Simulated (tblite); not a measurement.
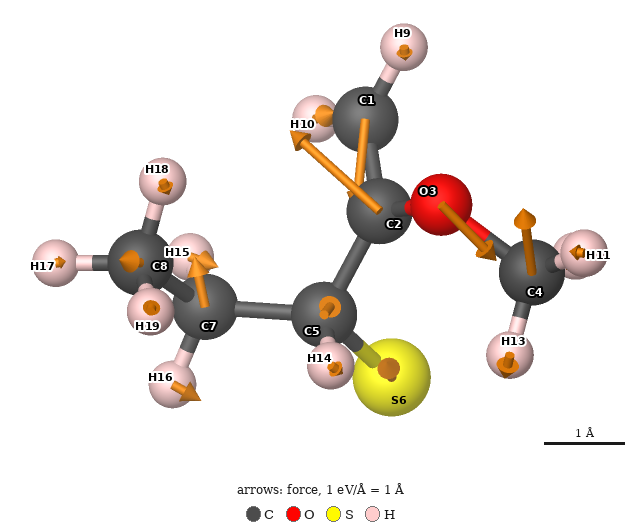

Starting geometry of C6H11OS (charge −1) with the computed forces as orange arrows. The picture is a ball-and-stick view, seen at a tilt.

Theory: GFN2-xTB geometry optimisation, gas phase in tblite. 

What follows when this structure is relaxed?

It isn't relaxed: the largest force vector, on a C atom, is 1.62 eV/Å. The final displacements have little in common with the starting forces (cosine between the two patterns 0.07). Over 119 geometry steps the energy falls by 0.268 eV. The largest move after the best rigid fit is that of an H atom, 1.17 Å. Largest moves by element: H 1.17 Å, O 0.50 Å, C 0.31 Å, S 0.29 Å. Near-neighbour distances that change, for instance: C–O 1.433 → 1.409 Å, C–S 1.858 → 1.834 Å, C–C 1.514 → 1.493 Å, C–C 1.354 → 1.335 Å. Among the angles between lasting bonds that change: C–O–C 110.1° → 118.1°, C–C–H 110.9° → 107.1°, H–C–H 112.5° → 109.3°. Among other motions, groups turn about C–O by about 45°, C–C by about 20°. The run took 0.84 s on 1 thread of Intel(R) Xeon(R) Platinum 8488C, on a shared host.
